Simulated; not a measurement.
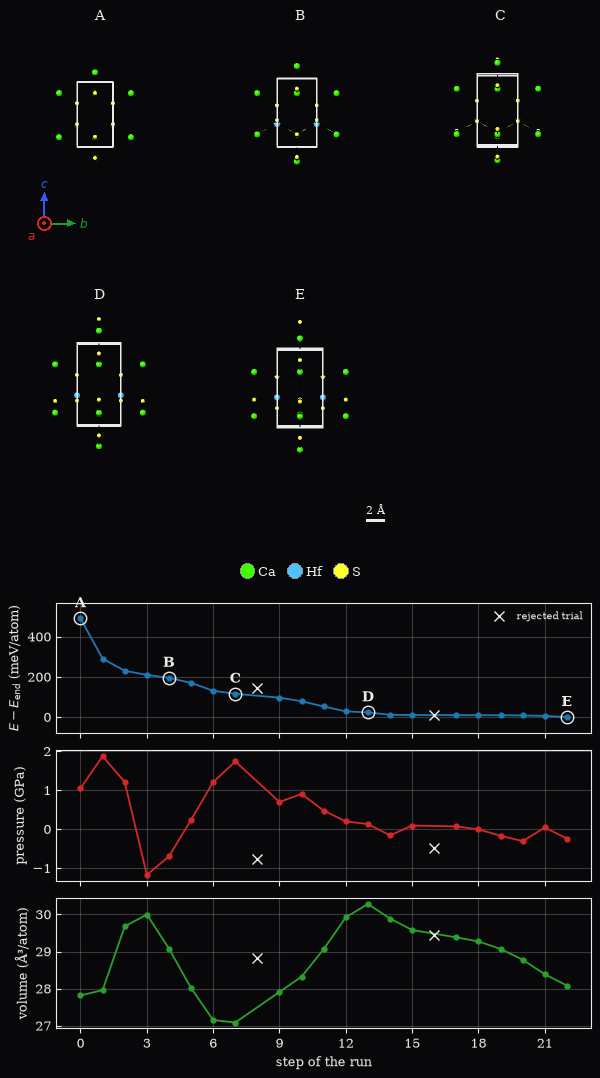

Frames of a relaxation of crystalline Ca$_{2}$HfS$_{4}$ (built on the Al2ZnSe4-6 type type), marked on the history of the run. The picture is a ball-and-stick view of the cell of the calculation, seen along the a axis.

Computed with DFT, PBEsol, plane waves, PAW. Settings: plane-wave cutoff 420 eV; k-point mesh 4 × 6 × 4; occupations fermi dirac; smearing width 0.03 eV; no spin polarisation; cell and atoms relaxed; force threshold 0.01 eV/Å; at most 120 steps.

What happens along the run?

The run was cut off at its time limit before the relaxation converged, so the last structure is only a point on the way. After 20 accepted moves (22 points after the start) the energy has fallen by 491 meV per atom. Largest force component: 3.4 eV/Å at the start, 0.31 eV/Å at the end. The pressure goes from 1.05 to −0.24 GPa. The line search rejected the trial steps at points 8, 16 of the run. The largest move relative to the cell is that of an S atom, 1.63 Å roughly along +c. By element the largest moves are S 1.63 Å, Ca 1.07 Å, Hf 0.64 Å. The volume changes by +1.0 %, with a 6.738 → 4.464 Å (−33.7 %), b 4.001 → 5.101 Å (+27.5 %), c 7.224 → 8.656 Å (+19.8 %), β 90.3° → 94.2°. Some distances before and after: Ca–S 2.594 → 5.600 Å, Ca–S 4.975 → 3.148 Å, Hf–S 4.183 → 2.470 Å, Ca–S 4.323 → 2.637 Å. New bonds form, among them: Ca–S (4.10 → 2.82 Å), Ca–S (4.32 → 2.64 Å), Ca–S (4.98 → 3.15 Å), Hf–S (4.18 → 2.47 Å). Bonds break, among them: Ca–S (2.59 → 5.60 Å). Bond angles that change, for instance: Hf–S–Hf 100.0° → 167.6°, S–Hf–S 100.0° → 167.6°, S–Ca–S 104.8° → 141.7°. The space group stays Pm (No. 6). Cost: 5.7 min on 4 threads of Arm Neoverse V1 (shared host), peak memory 0.64 GiB. From step 0 to 4: an S atom moves most (0.51 Å), volume +4.5 %, energy −296 meV per atom. From step 4 to 7: an S atom moves most (0.45 Å), volume −6.9 %, energy −79.3 meV per atom. From step 7 to 13: an S atom moves most (0.77 Å), volume +11.8 %, energy −92.5 meV per atom. From step 13 to 22: Ca and S atoms move most (0.48 Å), volume −7.3 %, energy −23.4 meV per atom.
